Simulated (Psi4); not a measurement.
## Stability calculation of NiF2

- system: NiF2, multiplicity 3, SMILES [F][Ni][F]
- method: PBE0/aug-cc-pVDZ-DK, RKS, dispersion D4, sfX2C (Psi4 1.11)

The geometry comes from this level: GFN2-xTB.

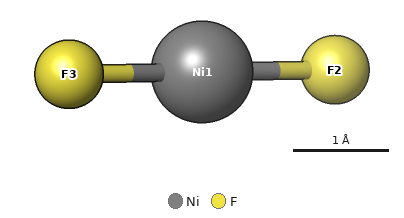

The structure as given in the input (ball-and-stick view, seen at a tilt; atoms are numbered from 1 in the order of the input). Sticks mark near contacts.

## What the run reported

```csv
quantity,value
outcome,refused by the program
hardware,"1 thread of Intel Xeon (Granite Rapids), 64 GiB of memory available, shared host"
```

## What went wrong

Some settings of this run were drawn to be unusual or wrong (reference set to RKS (from UKS)). The program refused the input: “Fatal Error: RHF: RHF reference is only for singlets.”

## The input (input.in)
```
memory 1.6 GB

molecule geom {
  0 3
  Ni    -0.00045353    -0.00026456    -0.00056692
  F     -0.03184189    -0.03953307     3.16812585
  F      0.03229542     0.03979763    -3.16757783
  units au
}

set basis aug-cc-pVDZ-DK
set reference rks
set stability_analysis check
set relativistic x2c

energy("pbe0-d4")
```

Launch command:
```bash
psi4 -n 1 input.in input.out
```

## The program's output
```
Psi4 1.11 release

Relativistic analytic gradients are not implemented yet, re-routing to finite differences.

   => Loading Basis Set <=

    Name: AUG-CC-PVDZ-DK
    Role: ORBITAL
    Keyword: BASIS

   => PBE0-D4(BJ,EEQ)ATM: Empirical Dispersion <=

        a1 =       0.400856
        a2 =       5.029288
       alp =      16.000000
        s6 =       1.000000
        s8 =       1.200655
        s9 =       1.000000
        ga =       3.000000
        gc =       2.000000
        wf =       6.000000

         ---------------------------------------------------------
                                   SCF
                              RKS Reference
                        1 Threads,   1525 MiB Core
         ---------------------------------------------------------

  ==> Geometry <==

    Molecular point group: cs
    Full point group: Cs

    Geometry (in Bohr), charge = 0, multiplicity = 3:

       Center              X                  Y                   Z               Mass
    ------------   -----------------  -----------------  -----------------  -----------------
         NI           0.000311939324    -0.000333080830     0.000000000000    57.935342410000
         F            0.047318702431     3.168409805536     0.000000000000    18.998403162730
         F           -0.048269956670    -3.167394080595     0.000000000000    18.998403162730

  Running in cs symmetry.

  Rotational constants: A = 4097425.75596  B =      0.15784  C =      0.15784 [cm^-1]
  Rotational constants: A = 122837733885.25787  B =   4731.79060  C =   4731.79042 [MHz]
  Nuclear repulsion =  171.860767601425351

  Charge       = 0
  Multiplicity = 3
  Electrons    = 46
  Nalpha       = 24
  Nbeta        = 22

  ==> Algorithm <==

  SCF Algorithm Type is DF.
  DIIS enabled.
  MOM disabled.
  Fractional occupation disabled.
  Guess Type is SAD.
  Energy threshold   = 1.00e-06
  Density threshold  = 1.00e-06
  Integral threshold = 1.00e-12

  ==> Primary Basis <==

  Basis Set: AUG-CC-PVDZ-DK
    Blend: AUG-CC-PVDZ-DK
    Number of shells: 37
    Number of basis functions: 105
    Number of Cartesian functions: 119
    Spherical Harmonics?: true
    Max angular momentum: 3

RuntimeError:
Fatal Error: RHF: RHF reference is only for singlets.

Printing out the relevant lines from the Psithon --> Python processed input file:
    core.IO.set_default_namespace("geom")
    core.set_global_option("BASIS", "aug-cc-pVDZ-DK")
    core.set_global_option("REFERENCE", "rks")
    core.set_global_option("STABILITY_ANALYSIS", "check")
    core.set_global_option("RELATIVISTIC", "x2c")
--> energy("pbe0-d4")

!----------------------------------------------------------------------------------!
!                                                                                  !
! Fatal Error: RHF: RHF reference is only for singlets.                            !
!                                                                                  !
!----------------------------------------------------------------------------------!

    Psi4 run time: 0:00:00.09
```

Cost: the Psi4 run behind this (3 atoms in its input) lasted 0.85 s of wall time on one thread of Intel Xeon 6975P-C (Granite Rapids). The machine was shared with other jobs.
